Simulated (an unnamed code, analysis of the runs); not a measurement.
# Scatterers in a linear C chain, part 4 of 5

Wanted: T(E), conductance and thermopower of the chain with each of a few defects.

unnamed code; DFT PBEsol, plane waves, PAW; relaxation of a chain's period (the session's first sound run).

So far, transmission at the energy nearest the Fermi level, one spin: step 5 (transmission, 17 atoms, defect Cl placed at the side, top site) 1.07; step 7 (transmission, 16 atoms, defect one atom moved sideways, not relaxed) 1.99.

## 9. Relaxing the junction, 16 atoms, defect one C replaced by P

This step: DFT PBEsol, plane waves, PAW; relaxation of a junction in a chain, ends held (unnamed code).

System of this step: linear C chain, one C replaced by P. The cell holds 16 atoms: 15 C and 1 P. Its edges and angles: a = 7.500 Å, b = 7.500 Å, c = 21.056 Å, α = 90.0°, β = 90.0°, γ = 90.0°. Regions: held atoms, 7 atoms (7 C); free atoms, 9 atoms (8 C and 1 P). Vacuum lies along a and b. The structure's axis is c.

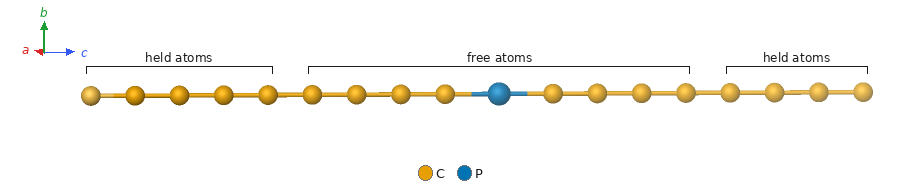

The cell of this step (carbon orange, phosphorus blue). Some periodic images of atoms are drawn too.

9 atoms at the defect are free to relax, while 7 stay where the perfect chain has them, so that the ends still repeat as a lead.

Contents of input.yaml:

```yaml
crystal:
  lattice:
    - [7.5, 0.0, 0.0]
    - [0.0, 7.5, 0.0]
    - [0.0, 0.0, 21.0560740246]
  atoms:
    - { symbol: C, position: [0.5, 0.5, 0.0] }
    - { symbol: C, position: [0.5, 0.5, 0.060843708] }
    - { symbol: C, position: [0.5, 0.5, 0.121687417] }
    - { symbol: C, position: [0.5, 0.5, 0.182531125] }
    - { symbol: C, position: [0.5, 0.5, 0.243374833] }
    - { symbol: C, position: [0.5, 0.5, 0.304218542] }
    - { symbol: C, position: [0.5, 0.5, 0.36506225] }
    - { symbol: C, position: [0.5, 0.5, 0.425905958] }
    - { symbol: P, position: [0.5, 0.5, 0.5] }
    - { symbol: C, position: [0.5, 0.5, 0.574094042] }
    - { symbol: C, position: [0.5, 0.5, 0.63493775] }
    - { symbol: C, position: [0.5, 0.5, 0.695781458] }
    - { symbol: C, position: [0.5, 0.5, 0.756625167] }
    - { symbol: C, position: [0.5, 0.5, 0.817468875] }
    - { symbol: C, position: [0.5, 0.5, 0.878312583] }
    - { symbol: C, position: [0.5, 0.5, 0.939156292] }
kpoints:
  mp_grid: { grid: [1, 1, 3] }
scf:
  occupations: { method: fermi_dirac, width: 0.05 }
hamiltonian:
  xc: pbesol
relax:
  constraints: [{ sites: [0, 1, 2, 3, 13, 14, 15] }]
  f_tol: 0.03
  max_steps: 40
```

Launch:

```
$ dft run input.yaml --threads 4 --pin off --max-ram 8192MiB --backend cpu --events-out ev --progress --plain --runs-dir out
```

Numbers of over 12 decimals in the logs are rounded to 6 here.

The log of the run:

```text
[...]
Crystal: 16 atoms, lattice volume = 1184.404 Å³
Basis set: ecut = 420 eV, 23119 PW (Γ), exchange–correlation on 108×108×288 points (8 copies of the dense FFT grid, shifted against one another)
Bands: 49, of which v1, the nominal top of the filled ones, is band 33 counted from 1 (32 counted from 0)
Symmetry: 16 space group operations
[...]
k-points: 2 of 3
[...]
SCF iter   1: F=—  HF=-4420.579084 eV  |F-HF|=—  |Δ(HF+E_count)|=         —  Δρ=3.57e-3  dr2=1.13e-1  ethr=1.77e-3  ⟨swp⟩=12.5  Hψ=685  notcnv=0  defer=9
[...]
SCF iter   6: F=-4420.617402 eV  HF=-4420.617408 eV  |F-HF|=5.81e-6  |Δ(HF+E_count)|=   1.84e-5  Δρ=3.51e-5  dr2=1.67e-5  ethr=3.46e-8  ⟨swp⟩=4.0  Hψ=369  notcnv=0
SCF 1 converged in 6 iterations: F = -4420.617402 eV  dr2 = 1.67e-5
[...]
relax step   1: F+E_penalty+E_count = -4420.61740201 eV  Δ(F+E_penalty+E_count) = +0.000e0 eV  max|allowed force component| = 6.301e-1 eV/Å  Δτ_max = 0.0000 Å  (6 SCF iters, dr2 threshold 2.25e-5 eV, accepted)
[...]
SCF iter   5: F=-4420.629551 eV  HF=-4420.629553 eV  |F-HF|=2.15e-6  |Δ(HF+E_count)|=   2.69e-7  Δρ=1.41e-5  dr2=3.83e-6  ethr=3.82e-8  ⟨swp⟩=4.0  Hψ=295  notcnv=0
SCF 2 converged in 5 iterations: F = -4420.629551 eV  dr2 = 3.83e-6
[...]
relax step   2: F+E_penalty+E_count = -4420.62955117 eV  Δ(F+E_penalty+E_count) = -1.215e-2 eV  max|allowed force component| = 3.054e-1 eV/Å  Δτ_max = 0.0091 Å  (5 SCF iters, dr2 threshold 2.48e-5 eV, accepted)
SCF iter   1: F=—  HF=-4420.632662 eV  |F-HF|=—  |Δ(HF+E_count)|=         —  Δρ=4.84e-4  dr2=3.57e-3  ethr=4.64e-5  ⟨swp⟩=3.0  Hψ=178  notcnv=0  defer=20
[...]
SCF iter   5: F=-4420.631519 eV  HF=-4420.631520 eV  |F-HF|=6.31e-7  |Δ(HF+E_count)|=   4.15e-7  Δρ=1.02e-5  dr2=1.44e-6  ethr=8.97e-9  ⟨swp⟩=5.0  Hψ=323  notcnv=0
SCF 3 converged in 5 iterations: F = -4420.631519 eV  dr2 = 1.44e-6
[...]
relax step   3: F+E_penalty+E_count = -4420.63151932 eV  Δ(F+E_penalty+E_count) = -1.968e-3 eV  max|allowed force component| = 2.364e-2 eV/Å  Δτ_max = 0.0049 Å  (5 SCF iters, dr2 threshold 5.83e-6 eV, accepted)
[...]
SCF iter   4: F=-4420.631520 eV  HF=-4420.631520 eV  |F-HF|=8.23e-10  |Δ(HF+E_count)|=   2.28e-8  Δρ=6.01e-7  dr2=5.31e-9  ethr=1.54e-10  ⟨swp⟩=4.0  Hψ=287  notcnv=0
SCF 4 converged in 4 iterations: F = -4420.631520 eV  dr2 = 5.31e-9
relax step   4: F+E_penalty+E_count = -4420.63152014 eV  Δ(F+E_penalty+E_count) = -8.168e-7 eV  max|allowed force component| = 2.168e-2 eV/Å  Δτ_max = 0.0000 Å  (4 SCF iters, accepted)
SCF converged after 4 iterations
Free energy (F): -4420.631520 eV
[...]
Internal energy: -4420.587226 eV  (E = F + TS)
E sigma→0 (E₀):  -4420.609373 eV
Entropy (-TS):   -0.044294 eV (-2.768 meV/atom)
Fermi energy:    -3.806915 eV
[...]
--- Forces (eV/Å), atoms counted from 1 ---
  atom   1  C      0.00000000    -0.00000000     0.00000000
  atom   2  C     -0.00000000     0.00000000     0.07501261
  atom   3  C     -0.00000000     0.00000000    -0.17120026
  atom   4  C      0.00000000     0.00000000    -0.18116871
  atom   5  C      0.00000000     0.00000000     0.01581448
  atom   6  C      0.00000000     0.00000000    -0.01954804
  atom   7  C      0.00000000     0.00000000     0.01772685
  atom   8  C      0.00000000     0.00000000    -0.02168183
  atom   9  P      0.00000000     0.00000000     0.00000000
  atom  10  C      0.00000000     0.00000000     0.02168183
  atom  11  C      0.00000000     0.00000000    -0.01772685
  atom  12  C      0.00000000     0.00000000     0.01954804
  atom  13  C      0.00000000     0.00000000    -0.01581448
  atom  14  C      0.00000000     0.00000000     0.18116871
  atom  15  C     -0.00000000     0.00000000     0.17120026
  atom  16  C     -0.00000000     0.00000000    -0.07501261
  max |Σ_I F_I| component: 1.39e-17 eV/Å
--- Relaxed structure (4 steps of the walk, 4 accepted, 0 SCFs on fresh bases) ---
  F+E_penalty+E_count = -4420.63152014 eV   max|allowed force component| = 2.168e-2 eV/Å
  atoms:
    - { symbol: C, position: [0.5, 0.5, 0.0] }
    - { symbol: C, position: [0.5, 0.5, 0.060844] }
    - { symbol: C, position: [0.5, 0.5, 0.121687] }
    - { symbol: C, position: [0.5, 0.5, 0.182531] }
    - { symbol: C, position: [0.5, 0.5, 0.243098] }
    - { symbol: C, position: [0.5, 0.5, 0.303900] }
    - { symbol: C, position: [0.5, 0.5, 0.364427] }
    - { symbol: C, position: [0.5, 0.5, 0.425308] }
    - { symbol: P, position: [0.5, 0.5, 0.500000] }
    - { symbol: C, position: [0.5, 0.5, 0.574692] }
    - { symbol: C, position: [0.5, 0.5, 0.635573] }
    - { symbol: C, position: [0.5, 0.5, 0.696100] }
    - { symbol: C, position: [0.5, 0.5, 0.756902] }
    - { symbol: C, position: [0.5, 0.5, 0.817469] }
    - { symbol: C, position: [0.5, 0.5, 0.878313] }
    - { symbol: C, position: [0.5, 0.5, 0.939156] }
```

It took 7.9 s on 4 threads of Intel Xeon Platinum 8259CL at 2.50GHz (Skylake/Cascade Lake), shared host; peak memory 1.2 GiB.

Relaxation path:

```
step  energy less that of the first step (eV)  largest force component (eV/Å)
   1                                   0.0000                          0.6301
   2                                  -0.0121                          0.3054
   3                                  -0.0141                          0.0236
   4                                  -0.0141                          0.0217
```

Forces are held to the 16 operations that the run works with; a distortion that breaks them can't arise in this run.

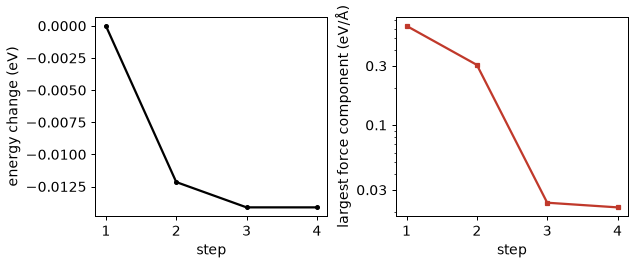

Energy and largest force along the relaxation.

The atoms that moved most (Å):

| atom | dx | dy | dz | length |
| --- | --- | --- | --- | --- |
| C7 | 0.000 | 0.000 | -0.013 | 0.013 |
| C11 | 0.000 | 0.000 | 0.013 | 0.013 |
| C8 | 0.000 | 0.000 | -0.013 | 0.013 |
| C10 | 0.000 | 0.000 | 0.013 | 0.013 |
| C6 | 0.000 | 0.000 | -0.007 | 0.007 |
| C12 | 0.000 | 0.000 | 0.007 | 0.007 |
| C5 | 0.000 | 0.000 | -0.006 | 0.006 |
| C13 | 0.000 | 0.000 | 0.006 | 0.006 |

Final coordinates:

```cif
data_structure
_symmetry_space_group_name_H-M 'P 1'
_symmetry_Int_Tables_number 1
_cell_length_a 7.5000
_cell_length_b 7.5000
_cell_length_c 21.0561
_cell_angle_alpha 90.000
_cell_angle_beta 90.000
_cell_angle_gamma 90.000
_cell_volume 1184.40
loop_
_atom_site_label
_atom_site_type_symbol
_atom_site_fract_x
_atom_site_fract_y
_atom_site_fract_z
_atom_site_occupancy
C1 C 0.50000 0.50000 0.00000 1
C2 C 0.50000 0.50000 0.06084 1
C3 C 0.50000 0.50000 0.12169 1
C4 C 0.50000 0.50000 0.18253 1
C5 C 0.50000 0.50000 0.24310 1
C6 C 0.50000 0.50000 0.30390 1
C7 C 0.50000 0.50000 0.36443 1
C8 C 0.50000 0.50000 0.42531 1
P9 P 0.50000 0.50000 0.50000 1
C10 C 0.50000 0.50000 0.57469 1
C11 C 0.50000 0.50000 0.63557 1
C12 C 0.50000 0.50000 0.69610 1
C13 C 0.50000 0.50000 0.75690 1
C14 C 0.50000 0.50000 0.81747 1
C15 C 0.50000 0.50000 0.87831 1
C16 C 0.50000 0.50000 0.93916 1
```

This step gave:

- energy at zero smearing: -4420.6094 eV

The largest force component on a free atom ends at 0.022 eV/Å, under the limit of 0.03. P ends nearest to C at 1.57 Å and C at 1.57 Å.

## 10. The open system, 16 atoms, defect one C replaced by P

This step: DFT PBEsol, plane waves, PAW; transmission of a junction in a chain (unnamed code).

The transmission is computed for this geometry in the same way.

Contents of input.yaml:

```yaml
crystal:
  lattice:
    - [7.5, 0.0, 0.0]
    - [0.0, 7.5, 0.0]
    - [0.0, 0.0, 21.0560740246]
  atoms:
    - { symbol: C, position: [0.5, 0.5, 0.0] }
    - { symbol: C, position: [0.5, 0.5, 0.060843708] }
    - { symbol: C, position: [0.5, 0.5, 0.121687417] }
    - { symbol: C, position: [0.5, 0.5, 0.182531125] }
    - { symbol: C, position: [0.5, 0.5, 0.2430975099] }
    - { symbol: C, position: [0.5, 0.5, 0.3039003698] }
    - { symbol: C, position: [0.5, 0.5, 0.364427055] }
    - { symbol: C, position: [0.5, 0.5, 0.4253077731] }
    - { symbol: P, position: [0.5, 0.5, 0.5] }
    - { symbol: C, position: [0.5, 0.5, 0.5746922269] }
    - { symbol: C, position: [0.5, 0.5, 0.635572945] }
    - { symbol: C, position: [0.5, 0.5, 0.6960996302] }
    - { symbol: C, position: [0.5, 0.5, 0.7569024901] }
    - { symbol: C, position: [0.5, 0.5, 0.817468875] }
    - { symbol: C, position: [0.5, 0.5, 0.878312583] }
    - { symbol: C, position: [0.5, 0.5, 0.939156292] }
kpoints:
  mp_grid: { grid: [1, 1, 6] }
scf:
  occupations: { method: fermi_dirac, width: 0.05 }
hamiltonian:
  xc: pbesol
output:
  transmission:
    e_range: [-2, 2]
    de: 0.035
    kmesh: [1, 1]
    reduced_basis: true
    leads: [[15, 0]]
  dos: { projected: true, e_range: [-4, 3] }
  write_potential: true
  write_density: true
  volumetric_format: npy
```

The log of the run:

```text
[...]
Crystal: 16 atoms, lattice volume = 1184.404 Å³
Basis set: ecut = 420 eV, 23119 PW (Γ)
Bands: 49, of which v1, the nominal top of the filled ones, is band 33 counted from 1 (32 counted from 0)
Symmetry: 16 space group operations
[...]
k-points: 4 of 6
[...]
SCF iter   1: F=—  HF=-4420.570005 eV  |F-HF|=—  |Δ(HF+E_count)|=         —  Δρ=3.51e-3  dr2=1.04e-1  ethr=1.77e-3  ⟨swp⟩=13.2  Hψ=1420  notcnv=0  defer=14
[...]
SCF iter   6: F=-4420.610281 eV  HF=-4420.610281 eV  |F-HF|=6.49e-9  |Δ(HF+E_count)|=   1.23e-6  Δρ=1.69e-6  dr2=8.68e-8  ethr=1.54e-10  ⟨swp⟩=22.2  Hψ=1251  notcnv=0
SCF 1 converged in 6 iterations: F = -4420.610281 eV  dr2 = 8.68e-8
[...]
transmission: 27 of 162 steps passed
transmission: 54 of 162 steps passed
[...]
transmission: 162 of 162 steps passed
[...]
SCF converged after 6 iterations
Free energy (F): -4420.610281 eV
[...]
Internal energy: -4420.572066 eV  (E = F + TS)
E sigma→0 (E₀):  -4420.591173 eV
Entropy (-TS):   -0.038216 eV (-2.388 meV/atom)
Fermi energy:    -3.559570 eV
[...]
--- Band table (eV) ---
  k-point 0: bands = [... 29 lower, -6.0042, -3.9858, -3.9858, -3.8642, -3.8642, -2.1528, -1.2140, -1.2140, ... 12 higher]
  k-point 1: bands = [... 29 lower, -5.7663, -4.3290, -4.3290, -3.5049, -3.5049, -2.1529, -1.6928, -1.6928, ... 12 higher]
  k-point 2: bands = [... 29 lower, -5.4409, -4.7078, -4.7078, -3.0773, -3.0773, -2.1651, -2.1651, -2.1529, ... 12 higher]
  k-point 3: bands = [... 29 lower, -5.1573, -5.0086, -5.0086, -2.6824, -2.6824, -2.5745, -2.5745, -2.1529, ... 12 higher]
--- Transmission ---
  basis      : 497 plane waves across, 27 finite elements along
  points     : 1, standing for a mesh of 1 x 1
[...]
filled         : 67.0 meV over the level at which it is neutral
    channels       : 2.000000e0 a spin
[...]
junction   : crystal 0 to crystal 0, 0.11 to 19.89 Å
    transmission   : 1.954893e0 a spin
[...]
conductance    : 2.6928e14 S/m² at 300 K (2.6928e14 on every other energy)
[...]
resistance     : 8.3688e-5 Ω µm² beyond half of each lead's own
```

It took 15 s on 4 threads; peak memory 1.7 GiB.

This step gave:

```yaml
energy_at_zero_smearing: -4420.5912 eV
transmission_at_the_energy_nearest_the_fermi_level_one_spin: 1.955
step_of_the_lead_s_hamiltonian: 6.4 meV
conductance_of_the_junction: 1.955 G₀
```

Transmission, one spin against energy, zero at the Fermi level:

```
energy (eV)  transmission, one spin
    -2.0000                    1.87
    -1.7550                    1.89
    -1.5100                    1.91
    -1.2650                    1.92
    -0.9850                    1.94
    -0.7400                    1.95
    -0.4950                    1.95
    -0.2500                    1.95
    -0.0050                    1.95
     0.2400                    1.96
     0.4850                    1.96
     0.7650                    1.96
     1.0100                    1.97
     1.2550                    1.98
     1.5000                    1.99
     1.7450                    1.99
```

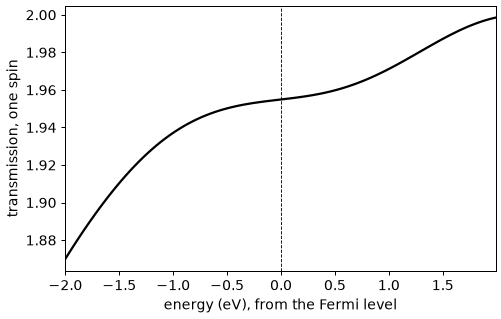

Transmission, one spin, plotted against energy.

The open channels of the lead, one spin stays at 2 for energy from -2 to 1.99 eV.

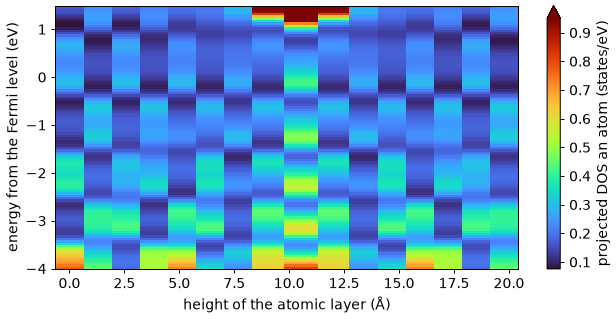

Projected DOS an atom over height of the atomic layer and energy from the Fermi level. Layers: C C C C C C C C P C C C C C C C (hydrogen named only where alone); broadened by a Gaussian of 0.15 eV, since few k-points sample the long cell.

The conductance is 1.95 G₀, with 2 channels a spin open in the lead. The lead's Hamiltonian steps by 6.4 meV, which the program lets pass, though it counts in the error estimate.

## 11. Conductance and thermopower from T(E), 16 atoms

This step: Landauer integrals over the computed T(E), interpolated linearly between its energies (analysis of the runs above).

Numbers from this step:

* conductance at 300 K, interpolated from T(E): 1.955 G₀
* thermopower at 300 K: -0.02557 μV/K

T(E) held rigid; rough near sharp steps of T(E). Conductance at 300 K against shift of the leads' level:

```
shift of the leads' level (eV)  conductance at 300 K (G₀)
                         -1.50                       1.91
                         -1.25                       1.93
                         -1.00                       1.94
                         -0.75                       1.95
                         -0.50                       1.95
                         -0.25                       1.95
                          0.00                       1.95
                          0.25                       1.96
                          0.50                       1.96
                          0.75                       1.96
                          1.00                       1.97
                          1.25                       1.98
                          1.50                       1.99
```

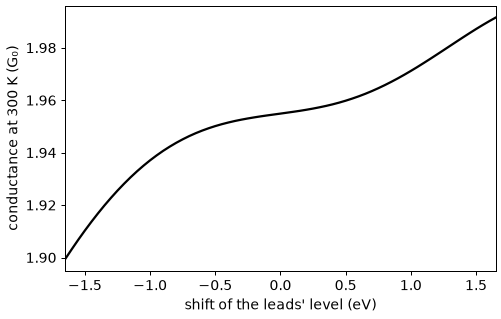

Conductance at 300 K against shift of the leads' level.

T(E) held rigid; rough near sharp steps of T(E). The thermopower at 300 K by shift of the leads' level:

```csv
shift of the leads' level (eV),thermopower at 300 K (μV/K)
-1.50,-0.261
-1.25,-0.204
-1.00,-0.147
-0.75,-0.0967
-0.50,-0.0574
-0.25,-0.0331
0.00,-0.0256
0.25,-0.0347
0.50,-0.0571
0.75,-0.0854
1.00,-0.110
1.25,-0.121
1.50,-0.114
```

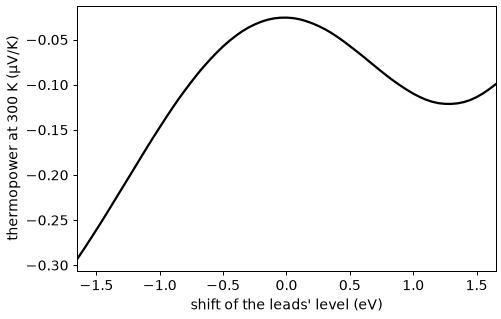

Thermopower at 300 K, plotted against shift of the leads' level.

The two levels move by half the bias each and T(E) is held rigid. Table of current from the zero-bias T(E) by bias:

```
bias (V)  current from the zero-bias T(E) (μA)
   0.000                                     0
   0.100                                  15.1
   0.200                                  30.3
   0.300                                  45.4
   0.400                                  60.6
   0.500                                  75.7
   0.600                                  90.9
   0.700                                   106
   0.800                                   121
   0.900                                   136
   1.000                                   151
   1.100                                   167
   1.200                                   182
   1.300                                   197
   1.400                                   212
   1.500                                   227
   1.600                                   242
   1.700                                   258
   1.800                                   273
   1.900                                   288
   2.000                                   303
```

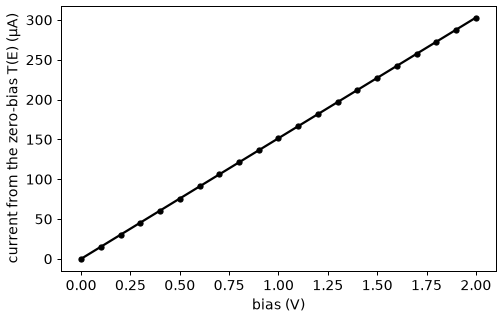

Current from the zero-bias T(E) against bias.

The thermopower is -0.0256 μV/K. The Lorenz ratio is 1.00, where the Wiedemann-Franz law gives 1. Moving the level by up to 0.1 eV either way gives -0.027 to -0.026 μV/K.

[end of part 4 of 5]

[Logs are printed without paths, hosts, clocks, repeated set-up lines and the standing remarks that a program may print on its own settings, such as how far it seeks lower states.]

[Hosts, paths, dates, database ids (printed as entryN), source tags and the programs' standing remarks are cut or masked in the printed files.]
